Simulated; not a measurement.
Geometry relaxation of O (part 1 of 2)

- system: O (P6₃/mmc, 2 atoms in the cell)
- method: DFT, LDA, PAW with the program's default frozen-core files, scalar-relativistic, no spin polarisation

The structure was built on a prototype by a generator; it need not be a known phase. Its volume is 0.71 times that of the source entry. It belongs to a series of runs on one base structure; here: hcp relaxed under pressure, PAW files.

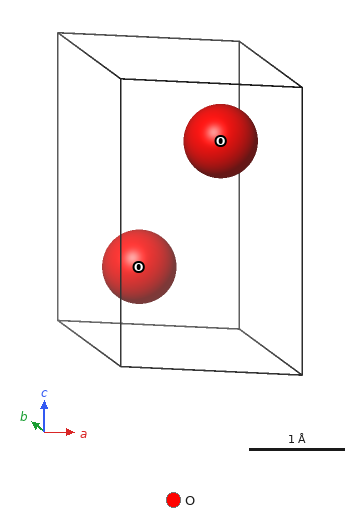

**Figure 1.** The input geometry (ball-and-stick view of the cell of the calculation, seen slightly off an axis). An atom can appear more than once, as a periodic image.

The input:
```yaml
crystal:
  lattice:
    - [1.9393684329, 0.0, 0.0]
    - [-0.9696842164, 1.6795423302, 0.0]
    - [0.0, 0.0, 3.1417768612]
  atoms:
    - { symbol: O, position: [0.3333333333, 0.6666666667, 0.25] }
    - { symbol: O, position: [0.6666666667, 0.3333333333, 0.75] }
kpoints:
  mp_grid: { grid: [20, 20, 11] }
scf:
  occupations: { method: fermi_dirac, width: 0.05 }
hamiltonian:
  xc: lda
  pseudopotentials: { kind: paw }
output:
  forces: true
  stress: true
  eigenvalues: true
relax:
  f_tol: 0.005
  max_steps: 40
  cell: { p_target: 140.0, stress_tol: 0.07 }
```

Machine: 1 thread of Arm Neoverse V2, 112 GiB of memory available, shared host.

Run as:
```bash
dft run input.yaml --threads 1 --pin off --max-ram 3584MiB --backend cpu --events-out ev --progress --plain --runs-dir out
```

Log:
```
Engine: dft, aarch64-unknown-linux-gnu
Pseudopotentials: kind: paw
Pseudopotential: O, paw, valence charge 6, recommended cutoff 420 eV (normal), O.paw
Functional definition: SPW92
  exchange = slater_x
  correlation = pw_c
Crystal: 2 atoms, lattice volume = 10.234 Å³
Basis set: ecut = 420 eV, 197 PW (Γ)
Bands: 10, of which v1, the nominal top of the filled ones, is band 6 counted from 1 (5 counted from 0)
Symmetry: 24 space group operations
Space group: P63/mmc (ITA 194), of the structure as read, at distance tolerance 2.2e-5 Å
k-points: 264 of 4400
Non-local potential: O, projectors of the file, l = 0: 2, l = 1: 2, l = 2: 1
PAW form: soft (Blöchl's): semilocal exchange-correlation on the pseudo side does not see the compensation charge
PAW frozen core: O, regenerated for the run's functional, and the local potential with it (the file was generated under x = pbe(κ = 0.804, μ = 0.2195149727645171), c = pbe(β = 0.06672455060314922))
PAW one-centre angular grid: O, 110 points (default); XC on 64 Gauss nodes
Initial density: superposition of atomic densities (neutral atoms: chi_scale 0, normalization atom), corrected by the library's trained network
Initial wavefunctions: pseudopotential atomic-orbital guess
Functional: x = slater, c = lda
SCF iter   1: F=—  HF=-1098.815651 eV  |F-HF|=—  |Δ(HF+E_count)|=         —  Δρ=3.21e-2  dr2=4.70e-2  ethr=1.77e-3  ⟨swp⟩=4.7  Hψ=13995  notcnv=0
preconditioner: auto → none  [metal: Δε(μ)=0.009 eV  Ē_g=22.408 eV  σ=0.050 eV  W_gap=0.04  n_scr=2 (ndim 8)  ℏωp=40.2 eV  f_vac=0.000  D(μ)=1.10/eV (n_scr^D=22)  sad-step TF]
SCF iter   2: F=—  HF=-1098.799904 eV  |F-HF|=—  |Δ(HF+E_count)|=   1.57e-2  Δρ=1.57e-2  dr2=1.20e-2  ethr=3.92e-4  ⟨swp⟩=2.0  Hψ=5688  notcnv=0  defer=47
SCF iter   3: F=—  HF=-1098.795358 eV  |F-HF|=—  |Δ(HF+E_count)|=   4.55e-3  Δρ=1.29e-3  dr2=3.91e-5  ethr=9.96e-5  ⟨swp⟩=2.2  Hψ=4789  notcnv=0  defer=47
SCF iter   4: F=—  HF=-1098.795369 eV  |F-HF|=—  |Δ(HF+E_count)|=   1.14e-5  Δρ=9.01e-5  dr2=4.27e-7  ethr=3.26e-7  ⟨swp⟩=1.6  Hψ=2983  notcnv=0  defer=47
iter 5 did not close the SCF: its close was put off for the readings that it lacked (scf_convergence_deferred on its scf_iter line)
SCF iter   5: F=-1098.795369 eV  HF=-1098.795369 eV  |F-HF|=1.06e-10  |Δ(HF+E_count)|=   1.00e-7  Δρ=4.68e-6  dr2=4.81e-10  ethr=3.56e-9  ⟨swp⟩=2.7  Hψ=4350  notcnv=0  defer=47
SCF iter   6: F=-1098.795369 eV  HF=-1098.795369 eV  |F-HF|=1.59e-11  |Δ(HF+E_count)|=  3.41e-11  Δρ=7.70e-7  dr2=2.24e-11  ethr=4.01e-12  ⟨swp⟩=1.4  Hψ=8303  notcnv=0
SCF 1 converged in 6 iterations: F = -1098.795369 eV  dr2 = 2.24e-11
  greatest PAW one-centre occupation: 0.918 electrons in one spin orbital (limit 2), on the O atom at site 1 (counted from 0), in its partial waves of l = 0
relax step   1: F+E_penalty+E_count = -1098.79536937 eV  Δ(F+E_penalty+E_count) = +0.000e0 eV  max|allowed force component| = 6.708e-17 eV/Å  Δτ_max = 0.0000 Å  P = +144.777 GPa  Ω = 10.234 Å³  (6 SCF iters, dr2 threshold 1.00e-7 eV, accepted)
Crystal: 2 atoms, lattice volume = 10.290 Å³
Initial density: handed on by an earlier stage of this run
Initial wavefunctions: those handed on with the density
iter 1 solved again at ethr=3.73e-5 eV; its pass at ethr=3.10e-3 eV (dr2=4.48e-3 eV) is discarded
SCF iter   1: F=—  HF=-1098.918402 eV  |F-HF|=—  |Δ(HF+E_count)|=         —  Δρ=1.46e-2  dr2=4.31e-3  ethr=3.73e-5  ⟨swp⟩=1.0  Hψ=20023  notcnv=0
preconditioner: auto → none  [metal: Δε(μ)=0.014 eV  Ē_g=22.370 eV  σ=0.050 eV  W_gap=0.07  n_scr=2 (ndim 8)  ℏωp=40.1 eV  f_vac=0.000  D(μ)=1.21/eV (n_scr^D=22)]
SCF iter   2: F=—  HF=-1098.916910 eV  |F-HF|=—  |Δ(HF+E_count)|=   1.49e-3  Δρ=4.85e-3  dr2=4.23e-4  ethr=3.59e-5  ⟨swp⟩=1.0  Hψ=2640  notcnv=0
SCF iter   3: F=—  HF=-1098.916759 eV  |F-HF|=—  |Δ(HF+E_count)|=   1.51e-4  Δρ=3.08e-4  dr2=1.78e-6  ethr=3.52e-6  ⟨swp⟩=1.0  Hψ=2651  notcnv=0
SCF iter   4: F=—  HF=-1098.916759 eV  |F-HF|=—  |Δ(HF+E_count)|=   8.44e-7  Δρ=3.74e-5  dr2=4.66e-8  ethr=1.48e-8  ⟨swp⟩=2.0  Hψ=4171  notcnv=0
iter 5 did not close the SCF: its close was put off for the readings that it lacked (scf_convergence_deferred on its scf_iter line)
SCF iter   5: F=-1098.916759 eV  HF=-1098.916759 eV  |F-HF|=3.28e-10  |Δ(HF+E_count)|=   1.67e-8  Δρ=3.61e-6  dr2=4.80e-10  ethr=3.88e-10  ⟨swp⟩=2.3  Hψ=3951  notcnv=0
SCF iter   6: F=-1098.916759 eV  HF=-1098.916759 eV  |F-HF|=0.00e0  |Δ(HF+E_count)|=  1.90e-10  Δρ=1.38e-7  dr2=3.77e-13  ethr=4.00e-12  ⟨swp⟩=1.0  Hψ=7809  notcnv=0
SCF 2 converged in 6 iterations: F = -1098.916759 eV  dr2 = 3.77e-13
[... from here on the iterations of each SCF are left out, up to the last one ...]
relax step   2: F+E_penalty+E_count = -1098.91675939 eV  Δ(F+E_penalty+E_count) = -1.214e-1 eV  max|allowed force component| = 1.596e-16 eV/Å  Δτ_max = 0.0000 Å  P = +138.884 GPa  Ω = 10.290 Å³  energy of the carried Pulay correction = -1.644e-3 eV  (6 SCF iters, dr2 threshold 2.00e-7 eV, accepted)
Crystal: 2 atoms, lattice volume = 10.288 Å³
preconditioner: auto → none  [metal: Δε(μ)=0.008 eV  Ē_g=22.309 eV  σ=0.050 eV  W_gap=0.04  n_scr=2 (ndim 8)  ℏωp=40.1 eV  f_vac=0.000  D(μ)=1.34/eV (n_scr^D=22)]
SCF 3 converged in 6 iterations: F = -1099.018159 eV  dr2 = 2.80e-12
relax step   3: F+E_penalty+E_count = -1099.01815946 eV  Δ(F+E_penalty+E_count) = -1.014e-1 eV  max|allowed force component| = 3.701e-17 eV/Å  Δτ_max = 0.0000 Å  P = +136.844 GPa  Ω = 10.288 Å³  energy of the carried Pulay correction = -2.368e-3 eV  (6 SCF iters, dr2 threshold 2.00e-7 eV, accepted)
Crystal: 2 atoms, lattice volume = 10.209 Å³
Basis set: ecut = 420 eV, 207 PW (Γ)
preconditioner: auto → none  [metal: Δε(μ)=0.006 eV  Ē_g=22.318 eV  σ=0.050 eV  W_gap=0.03  n_scr=2 (ndim 8)  ℏωp=40.3 eV  f_vac=0.000  D(μ)=0.90/eV (n_scr^D=8)]
SCF 4 converged in 6 iterations: F = -1099.191681 eV  dr2 = 4.34e-12
relax step   4: F+E_penalty+E_count = -1099.19168070 eV  Δ(F+E_penalty+E_count) = -1.735e-1 eV  max|allowed force component| = 9.252e-17 eV/Å  Δτ_max = 0.0000 Å  P = +139.259 GPa  Ω = 10.209 Å³  energy of the carried Pulay correction = -2.328e-3 eV  (6 SCF iters, dr2 threshold 2.00e-7 eV, accepted)
Crystal: 2 atoms, lattice volume = 10.070 Å³
Basis set: ecut = 420 eV, 213 PW (Γ)
preconditioner: auto → none  [metal: Δε(μ)=0.016 eV  Ē_g=22.475 eV  σ=0.050 eV  W_gap=0.08  n_scr=2 (ndim 8)  ℏωp=40.5 eV  f_vac=0.000  D(μ)=0.94/eV (n_scr^D=8)]
SCF 5 converged in 6 iterations: F = -1099.315169 eV  dr2 = 3.28e-13
relax step   5: F+E_penalty+E_count = -1099.31516852 eV  Δ(F+E_penalty+E_count) = -1.235e-1 eV  max|allowed force component| = 2.683e-16 eV/Å  Δτ_max = 0.0000 Å  P = +147.888 GPa  Ω = 10.070 Å³  energy of the carried Pulay correction = -1.130e-3 eV  (6 SCF iters, dr2 threshold 2.00e-7 eV, accepted)
Crystal: 2 atoms, lattice volume = 10.388 Å³
Basis set: ecut = 420 eV, 225 PW (Γ)
preconditioner: auto → none  [metal: Δε(μ)=0.003 eV  Ē_g=22.095 eV  σ=0.050 eV  W_gap=0.02  n_scr=2 (ndim 8)  ℏωp=39.9 eV  f_vac=0.000  D(μ)=0.93/eV (n_scr^D=8)]
SCF 6 converged in 6 iterations: F = -1099.756855 eV  dr2 = 1.57e-12
relax step   6: F+E_penalty+E_count = -1099.75685524 eV  Δ(F+E_penalty+E_count) = -4.417e-1 eV  max|allowed force component| = 2.591e-16 eV/Å  Δτ_max = 0.0000 Å  P = +124.967 GPa  Ω = 10.388 Å³  energy of the carried Pulay correction = -8.687e-3 eV  (6 SCF iters, dr2 threshold 2.00e-7 eV, accepted)
Crystal: 2 atoms, lattice volume = 9.683 Å³
Basis set: ecut = 420 eV, 211 PW (Γ)
preconditioner: auto → none  [metal: Δε(μ)=0.045 eV  Ē_g=22.939 eV  σ=0.050 eV  W_gap=0.21  n_scr=2 (ndim 8)  ℏωp=41.3 eV  f_vac=0.000  D(μ)=0.59/eV (n_scr^D=2)]
SCF 7 converged in 6 iterations: F = -1099.061795 eV  dr2 = 1.04e-11
relax step   7: F+E_penalty+E_count = -1099.06179472 eV  Δ(F+E_penalty+E_count) = +6.951e-1 eV  max|allowed force component| = 3.377e-16 eV/Å  Δτ_max = 0.0000 Å  P = +190.525 GPa  Ω = 9.683 Å³  energy of the carried Pulay correction = +3.530e-3 eV  (6 SCF iters, dr2 threshold 2.00e-7 eV, rejected (line search))
Crystal: 2 atoms, lattice volume = 10.196 Å³
preconditioner: auto → none  [metal: Δε(μ)=0.028 eV  Ē_g=22.263 eV  σ=0.050 eV  W_gap=0.14  n_scr=2 (ndim 8)  ℏωp=40.3 eV  f_vac=0.000  D(μ)=0.84/eV (n_scr^D=8)]
SCF 8 converged in 6 iterations: F = -1099.606566 eV  dr2 = 4.96e-12
relax step   8: F+E_penalty+E_count = -1099.60656634 eV  Δ(F+E_penalty+E_count) = +1.503e-1 eV  max|allowed force component| = 1.110e-16 eV/Å  Δτ_max = 0.0000 Å  P = +140.952 GPa  Ω = 10.196 Å³  energy of the carried Pulay correction = -5.537e-3 eV  (6 SCF iters, accepted)
Crystal: 2 atoms, lattice volume = 10.207 Å³
preconditioner: auto → none  [metal: Δε(μ)=0.019 eV  Ē_g=22.279 eV  σ=0.050 eV  W_gap=0.09  n_scr=2 (ndim 8)  ℏωp=40.3 eV  f_vac=0.000  D(μ)=0.85/eV (n_scr^D=8)]
SCF 9 converged in 7 iterations: F = -1099.615830 eV  dr2 = 2.41e-17
relax step   9: F+E_penalty+E_count = -1099.61583003 eV  Δ(F+E_penalty+E_count) = -9.264e-3 eV  max|allowed force component| = 2.729e-16 eV/Å  Δτ_max = 0.0000 Å  P = +140.005 GPa  Ω = 10.207 Å³  energy of the carried Pulay correction = -5.709e-3 eV  (7 SCF iters, dr2 threshold 2.00e-7 eV, accepted)
Initial wavefunctions: pseudopotential atomic-orbital guess (no wavefunctions were taken with the density)
preconditioner: auto → none  [metal: Δε(μ)=0.011 eV  Ē_g=22.274 eV  σ=0.050 eV  W_gap=0.05  n_scr=2 (ndim 8)  ℏωp=40.3 eV  f_vac=0.000  D(μ)=0.85/eV (n_scr^D=8)]
SCF 10 converged in 6 iterations: F = -1099.730436 eV  dr2 = 3.22e-13
relax step  10: F+E_penalty+E_count = -1099.73043570 eV  Δ(F+E_penalty+E_count) = -1.146e-1 eV  max|allowed force component| = 2.776e-16 eV/Å  Δτ_max = 0.0000 Å  P = +151.973 GPa  Ω = 10.207 Å³  stress off target by 1.79e1 GPa  SCF on the basis re-selected at this cell (its energy is not comparable with the rows above)  (6 SCF iters)
basis re-selected at this cell: Δ(F+E_penalty+E_count) = -1.146e-1 eV, ΔP = +11.968 GPa vs the last step (what re-selecting the basis moved, of the pressure what is left beyond the Pulay correction that the steps carried, after the strain that the cell walked since its last selection, with what the two solves' SCF thresholds leave and, on support functions, any second-order correction that the steps lacked; it is no measure of the basis error at this ecutwfc). The dense FFT grid was sized anew with the basis: this SCF ran on 15×15×18 points, the steps before it on 15×15×24, so part of this shift can come from that change (see relax.cell in the input reference). This SCF's stress stands 1.79e1 GPa from its target on what of the cell is left free (relax.cell.stress_tol is 7.00e-2 GPa) and its largest allowed force component is 2.78e-16 eV/Å (relax.f_tol is 5.00e-3 eV/Å): not within both, so this SCF does not close the relaxation
Crystal: 2 atoms, lattice volume = 10.353 Å³
preconditioner: auto → none  [metal: Δε(μ)=0.043 eV  Ē_g=22.103 eV  σ=0.050 eV  W_gap=0.21  n_scr=2 (ndim 8)  ℏωp=40.0 eV  f_vac=0.000  D(μ)=0.86/eV (n_scr^D=8)]
SCF 11 converged in 6 iterations: F = -1099.873351 eV  dr2 = 1.22e-13
relax step  11: F+E_penalty+E_count = -1099.87335097 eV  Δ(F+E_penalty+E_count) = -1.429e-1 eV  max|allowed force component| = 2.174e-16 eV/Å  Δτ_max = 0.0000 Å  P = +143.621 GPa  Ω = 10.353 Å³  energy of the carried Pulay correction = -3.090e-3 eV  (6 SCF iters, dr2 threshold 2.00e-7 eV, accepted)
Crystal: 2 atoms, lattice volume = 10.414 Å³
preconditioner: auto → none  [metal: Δε(μ)=0.037 eV  Ē_g=22.032 eV  σ=0.050 eV  W_gap=0.18  n_scr=2 (ndim 8)  ℏωp=39.9 eV  f_vac=0.000  D(μ)=0.83/eV (n_scr^D=8)]
SCF 12 converged in 6 iterations: F = -1099.927619 eV  dr2 = 1.72e-13
relax step  12: F+E_penalty+E_count = -1099.92761927 eV  Δ(F+E_penalty+E_count) = -5.427e-2 eV  max|allowed force component| = 1.573e-16 eV/Å  Δτ_max = 0.0000 Å  P = +140.171 GPa  Ω = 10.414 Å³  energy of the carried Pulay correction = -4.370e-3 eV  (6 SCF iters, dr2 threshold 2.00e-7 eV, accepted)
Crystal: 2 atoms, lattice volume = 10.418 Å³
preconditioner: auto → none  [metal: Δε(μ)=0.030 eV  Ē_g=22.028 eV  σ=0.050 eV  W_gap=0.15  n_scr=2 (ndim 8)  ℏωp=39.9 eV  f_vac=0.000  D(μ)=0.83/eV (n_scr^D=8)]
SCF 13 converged in 6 iterations: F = -1099.930701 eV  dr2 = 5.64e-16
relax step  13: F+E_penalty+E_count = -1099.93070119 eV  Δ(F+E_penalty+E_count) = -3.082e-3 eV  max|allowed force component| = 9.252e-17 eV/Å  Δτ_max = 0.0000 Å  P = +140.008 GPa  Ω = 10.418 Å³  energy of the carried Pulay correction = -4.449e-3 eV  (6 SCF iters, dr2 threshold 2.00e-7 eV, accepted)
preconditioner: auto → none  [metal: Δε(μ)=0.030 eV  Ē_g=22.027 eV  σ=0.050 eV  W_gap=0.15  n_scr=2 (ndim 8)  ℏωp=39.9 eV  f_vac=0.000  D(μ)=0.83/eV (n_scr^D=8)]
SCF 14 converged in 6 iterations: F = -1099.936583 eV  dr2 = 2.67e-15
relax step  14: F+E_penalty+E_count = -1099.93658295 eV  Δ(F+E_penalty+E_count) = -5.882e-3 eV  max|allowed force component| = 5.551e-17 eV/Å  Δτ_max = 0.0000 Å  P = +140.795 GPa  Ω = 10.418 Å³  stress off target by 1.21e0 GPa  SCF on the basis re-selected at this cell (its energy is not comparable with the rows above)  (6 SCF iters)
basis re-selected at this cell: Δ(F+E_penalty+E_count) = -5.882e-3 eV, ΔP = +0.787 GPa vs the last step (what re-selecting the basis moved, of the pressure what is left beyond the Pulay correction that the steps carried, after the strain that the cell walked since its last selection, with what the two solves' SCF thresholds leave and, on support functions, any second-order correction that the steps lacked; it is no measure of the basis error at this ecutwfc). This SCF's stress stands 1.21e0 GPa from its target on what of the cell is left free (relax.cell.stress_tol is 7.00e-2 GPa) and its largest allowed force component is 5.55e-17 eV/Å (relax.f_tol is 5.00e-3 eV/Å): not within both, so this SCF does not close the relaxation
Crystal: 2 atoms, lattice volume = 10.433 Å³
preconditioner: auto → none  [metal: Δε(μ)=0.039 eV  Ē_g=22.007 eV  σ=0.050 eV  W_gap=0.19  n_scr=2 (ndim 8)  ℏωp=39.8 eV  f_vac=0.000  D(μ)=0.81/eV (n_scr^D=8)]
SCF 15 converged in 6 iterations: F = -1099.949271 eV  dr2 = 4.53e-15
relax step  15: F+E_penalty+E_count = -1099.94927124 eV  Δ(F+E_penalty+E_count) = -1.269e-2 eV  max|allowed force component| = 1.665e-16 eV/Å  Δτ_max = 0.0000 Å  P = +140.061 GPa  Ω = 10.433 Å³  energy of the carried Pulay correction = -2.995e-4 eV  (6 SCF iters, dr2 threshold 2.00e-7 eV, accepted)
SCF 16 converged in 8 iterations: F = -1099.949579 eV  dr2 = 1.63e-20
relax step  16: F+E_penalty+E_count = -1099.94957949 eV  Δ(F+E_penalty+E_count) = -3.083e-4 eV  max|allowed force component| = 2.035e-16 eV/Å  Δτ_max = 0.0000 Å  P = +140.084 GPa  Ω = 10.433 Å³  stress off target by 1.06e-1 GPa  SCF on the basis re-selected at this cell (its energy is not comparable with the rows above)  (8 SCF iters)
basis re-selected at this cell: Δ(F+E_penalty+E_count) = -3.083e-4 eV, ΔP = +0.023 GPa vs the last step (what re-selecting the basis moved, of the pressure what is left beyond the Pulay correction that the steps carried, after the strain that the cell walked since its last selection, with what the two solves' SCF thresholds leave and, on support functions, any second-order correction that the steps lacked; it is no measure of the basis error at this ecutwfc). This SCF's stress stands 1.06e-1 GPa from its target on what of the cell is left free (relax.cell.stress_tol is 7.00e-2 GPa) and its largest allowed force component is 2.04e-16 eV/Å (relax.f_tol is 5.00e-3 eV/Å): not within both, so this SCF does not close the relaxation
Crystal: 2 atoms, lattice volume = 10.434 Å³
preconditioner: auto → none  [metal: Δε(μ)=0.038 eV  Ē_g=22.005 eV  σ=0.050 eV  W_gap=0.19  n_scr=2 (ndim 8)  ℏωp=39.8 eV  f_vac=0.000  D(μ)=0.81/eV (n_scr^D=8)]
SCF 17 converged in 6 iterations: F = -1099.950834 eV  dr2 = 7.43e-18
relax step  17: F+E_penalty+E_count = -1099.95083403 eV  Δ(F+E_penalty+E_count) = -1.255e-3 eV  max|allowed force component| = 1.018e-16 eV/Å  Δτ_max = 0.0000 Å  P = +140.000 GPa  Ω = 10.434 Å³  energy of the carried Pulay correction = -2.832e-5 eV  (6 SCF iters, dr2 threshold 2.78e-8 eV, accepted)
iter 1 solved again at ethr=5.14e-9 eV; its pass at ethr=3.10e-3 eV (dr2=6.17e-7 eV) is discarded
```

Run time: the run behind this (2 atoms in its input) needed 33 s (wall time) on one thread of Arm Neoverse V2. The machine was shared, and the program was a development build.
